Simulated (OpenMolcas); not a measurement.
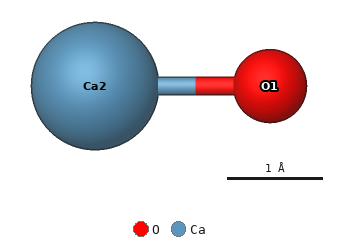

*The input geometry (ball-and-stick view, seen on its broad side; atoms are numbered from 1 in the order of the input). Sticks mark near contacts.*

Bond lengths as drawn: Ca–O 1.85 Å.

Single-point calculation of CaO (part 1 of 2)

The run: single-point calculation of CaO (Calcium monoxide), SMILES [O]=[Ca]. Method and program: CASSCF/ANO-S-VDZ (OpenMolcas 26.06).

The geometry comes from this level: GFN2-xTB.

The input:
```
>>> EXPORT MOLCAS_PRINT=2
&GATEWAY
COORD
2
angstrom
O        0.000000       0.000000       0.000000
Ca       0.000000       0.000000       1.845680
BASIS
ANO-S-MB
GROUP
NoSym
&SEWARD
&RASSCF
FILEORB
$CurrDir/step1.ScfOrb
SPIN
1
NACTEL
2 0 0
INACTIVE
13
RAS2
2
ORBLISTING
Nothing
>>> COPY $Project.RunFile RUNFIL1
>>> COPY $Project.RasOrb INPORB
&GATEWAY
COORD
2
angstrom
O        0.000000       0.000000       0.000000
Ca       0.000000       0.000000       1.845680
BASIS
ANO-S-VDZ
GROUP
NoSym
RICD
&SEWARD
>>> COPY $Project.RunFile RUNFIL2
&EXPBAS
&RASSCF
FILEORB
$Project.ExpOrb
SPIN
1
NACTEL
2 0 0
INACTIVE
13
RAS2
2
ORBLISTING
Nothing
ORBAPPEAR
Compact
```

Machine: 1 thread of Arm Neoverse V1, 24 GiB of memory available, shared host.

Run as:
```bash
export MOLCAS_MEM=1860
pymolcas step2.input > step2.log
```

Output:
```
--- Start Module: gateway ---

                                              &GATEWAY

                       available to each process: 1.9 GB of memory, 1 thread

++    Symmetry information:
      ---------------------

                    Character Table for C1

                             E
                    a        1  x, y, xy, Rz, z, xz, Ry, yz, Rx, I
--

++    Basis set information:
      ----------------------

      Basis set label: O.ANO-S...2S1P.

      Electronic valence basis set:
      ------------------
      Associated Effective Charge   8.000000 au
      Associated Actual Charge      8.000000 au
      Nuclear Model: Point charge

      Shell  nPrim  nBasis  Cartesian Spherical Contaminant
         s      10       2        X
         p       6       1        X

      Basis set label: CA.ANO-S...4S3P.

      Electronic valence basis set:
      ------------------
      Associated Effective Charge  20.000000 au
      Associated Actual Charge     20.000000 au
      Nuclear Model: Point charge

      Shell  nPrim  nBasis  Cartesian Spherical Contaminant
         s      17       4        X
         p      12       3        X
--

++    Molecular structure info:
      -------------------------

                    ************************************************
                    **** Cartesian Coordinates / bohr, angstrom ****
                    ************************************************

     Center  Label                x              y              z                     x              y              z
        1      O1               0.000000       0.000000       0.000000              0.000000       0.000000       0.000000
        2      CA2              0.000000       0.000000       3.487830              0.000000       0.000000       1.845680
--

            Nuclear Potential Energy             45.87379919 au

--- Stop Module: gateway /rc=_RC_ALL_IS_WELL_ ---

--- Start Module: seward ---

                                              &SEWARD

                       available to each process: 1.9 GB of memory, 1 thread

               SEWARD will generate:
                  Multipole Moment integrals up to order  2
                  Kinetic Energy integrals
                  Nuclear Attraction integrals (point charge)
                  One-Electron Hamiltonian integrals
                  Velocity integrals
                  Orbital angular momentum around (  0.0000   0.0000   2.4909 )
                  Velocity quadrupole around (  0.0000   0.0000   2.4909 )
                  Two-Electron Repulsion integrals

                   Integrals are discarded if absolute value <: 1.00E-14
                   Integral cutoff threshold is set to       <: 1.00E-16

            Nuclear Potential Energy             45.87379919 au

      Basis set specifications :
      Symmetry species         a
      Basis functions           18

--- Stop Module: seward /rc=_RC_ALL_IS_WELL_ ---

--- Start Module: rasscf ---

                                              &RASSCF

                       available to each process: 1.9 GB of memory, 1 thread

      Header of the ONEINT file:
      --------------------------

      OrdInt status: non-squared

      Cartesian coordinates in angstrom:
      -----------------------------------------------------
      No.  Label        X            Y            Z
      -----------------------------------------------------
       1   O1         0.00000000   0.00000000   0.00000000
       2   CA2        0.00000000   0.00000000   1.84568000
      -----------------------------------------------------
      Nuclear repulsion energy =   45.87379919

++    Wave function specifications:
      -----------------------------

      Number of closed shell electrons          26
      Number of electrons in active shells       2
      Max number of holes in RAS1 space          0
      Max nr of electrons in RAS3 space          0
      Number of inactive orbitals               13
      Number of active orbitals                  2
      Number of secondary orbitals               3
      Spin quantum number                      0.0
      State symmetry                             1
--

++    Orbital specifications:
      -----------------------

      Symmetry species                           1
                                                 a
      Frozen orbitals                            0
      Inactive orbitals                         13
      Active orbitals                            2
      RAS1 orbitals                              0
      RAS2 orbitals                              2
      RAS3 orbitals                              0
      Secondary orbitals                         3
      Deleted orbitals                           0
      Number of basis functions                 18
--

++    CI expansion specifications:
      ----------------------------

      Number of CSFs                             3
      Number of spin combinations                3
      Number of determinants                     4
      Number of root(s) required                 1
      Root chosen for geometry opt.              1
      CI root used                               1

      highest root included in the CI            1
      max. size of the explicit Hamiltonian      3
--

++    Optimization specifications:
      ----------------------------

      RASSCF algorithm: Conventional
      Maximum number of macro iterations       200
      Maximum number of SX iterations          100
      Threshold for RASSCF energy            1.000E-08
      Threshold for max MO rotation          1.000E-01
      Threshold for max BLB element          1.000E-04
      Level shift parameter                  5.000E-01
      Make Quasi-Newton update
--

      The MO-coefficients are taken from the file:
      step1.ScfOrb
      Title: SCF orbitals

      Total molecular charge    0.00

      ************************************************************************************************************************
      *                                            Wave function control section                                             *
      ************************************************************************************************************************

                                         RASSCF iterations: Energy and convergence statistics
                                         ----------------------------------------------------

          iter iter root      energy       change     param      element    value   shift minimum  type update hh:mm:ss
 Nr of preliminary CI iterations:   1
        1   1   11    1  -751.48138075    0.00E+00   6.12E-02   14  18 1 -4.99E-02*  0.38   0.00    SX    NO    0:00:00
        2   1    5    1  -751.49362563   -1.22E-02*  3.35E-02   14  18 1 -2.63E-02*  0.37   0.00    SX    NO    0:00:00
        3   1    6    1  -751.49645542   -2.83E-03*  1.66E-02   12  17 1 -1.37E-02*  0.36   0.00    SX    NO    0:00:00
        4   1    5    1  -751.49718171   -7.26E-04*  8.25E-03   12  17 1 -7.27E-03*  0.36   0.00    SX    NO    0:00:00
        5   1    5    1  -751.49737251   -1.91E-04*  5.50E-03   12  17 1 -3.77E-03*  0.36   1.68    LS   YES    0:00:00
        6   1    4    1  -751.49743200   -5.95E-05*  2.23E-03   11  18 1 -1.85E-03*  0.36   1.41    LS   YES    0:00:00
        7   1    4    1  -751.49744052   -8.51E-06* -1.36E-03   11  18 1 -1.84E-03*  0.35   1.29    QN   YES    0:00:00
        8   1    4    1  -751.49744556   -5.04E-06* -5.85E-04   11  18 1 -6.39E-04*  0.35   1.43    LS   YES    0:00:00
        9   1    4    1  -751.49744612   -5.67E-07* -4.27E-04   13  16 1  2.32E-04*  0.35   1.08    QN   YES    0:00:00
       10   1    4    1  -751.49744638   -2.61E-07*  1.50E-04   11  18 1  8.36E-05   0.35   1.13    QN   YES    0:00:00
       11   1    3    1  -751.49744641   -2.31E-08*  1.02E-04   11  18 1  4.64E-05   0.35   1.51    QN   YES    0:00:00
       12   1    3    1  -751.49744641   -8.47E-09   2.75E-05   11  15 1  1.55E-05   0.35   1.05    QN   YES    0:00:00
      Convergence after 12 iterations
       13   1    3    1  -751.49744642   -8.58E-10   2.75E-05   11  15 1  7.39E-06   0.35   1.05    QN   YES    0:00:00

      ************************************************************************************************************************
                                                      Wave function printout:
                       occupation of active orbitals, and spin coupling of open shells (u,d: Spin up or down)
      ************************************************************************************************************************

      Note: transformation to natural orbitals
      has been made, which may change the order of the CSFs.

      printout of CI-coefficients larger than  0.05 for root  1
      energy=    -751.497446
      conf/sym  11     Coeff  Weight
             1  20  -0.80671 0.65078
             3  02   0.59095 0.34922

      Natural orbitals and occupation numbers for root  1
      sym 1:   1.301560   0.698440

      ************************************************************************************************************************
      *                                                    Final results                                                     *
      ************************************************************************************************************************

++    Final optimization conditions:
      ------------------------------

      Average CI energy                            -751.49744642
      RASSCF energy for state  1                   -751.49744642
      Super-CI energy                                -0.00000000
      RASSCF energy change                           -0.00000000
      Max change in MO coefficients               2.754E-05
      Max non-diagonal density matrix element     2.755E-05
      Maximum BLB matrix element                  7.394E-06
      (orbital pair  11,  15 in symmetry   1)
      Norm of electronic gradient            1.122E-05
--

      Final state energy(ies):
      ------------------------

::    RASSCF root number  1 Total energy:   -751.49744642
      Von Neumann Entropy (Root   1) =  0.93337

      Mulliken population analysis for root number:  1
      -----------------------------------------------

++    Molecular charges:
      ------------------

      Mulliken charges per centre
      ---------------------------

                O1      CA2
      Total    8.7795 19.2205

      N-E     -0.7795  0.7795

      Total electronic charge=   28.000000

      Total            charge=   -0.000000
--

      Expectation values of various properties for root number:  1
      -----------------------------------------------------------

++    Molecular properties:
      ---------------------

      Charge (e):
                      =   -0.0000
      Dipole Moment (debye):
      Origin of the operator (angstrom)=    0.0000    0.0000    1.3181
                   X=  2.4649E-15               Y=  6.0603E-15               Z=  2.5456E+00           Total=  2.5456E+00
      Quadrupole Moment (debye*angstrom):
      Origin of the operator (angstrom)=    0.0000    0.0000    1.3181
                  XX= -2.3430E+01              XY= -4.1123E-15              XZ= -2.4309E-16              YY= -2.3430E+01
                  YZ=  6.3221E-15              ZZ= -3.5102E+01
      In traceless form (debye*angstrom)
                  XX=  5.8359E+00              XY= -6.1684E-15              XZ= -3.6464E-16              YY=  5.8359E+00
                  YZ=  9.4832E-15              ZZ= -1.1672E+01
--

      LoProp population analysis for root number:  1
      -----------------------------------------------

++    LoProp analysis:
      ----------------

++    Static properties:
      ------------------

      LoProp Charges per center

                   O1       CA2
      Nuclear      8.0000  20.0000
      Electronic  -8.9133 -19.0867

      Total       -0.9133   0.9133
--

      Natural Bond Order analysis for root number:  1
```

Timing: the OpenMolcas run behind this (2 atoms in its input) took 3.9 s (wall time) on one thread of Arm Neoverse V1. The machine was shared with other jobs.
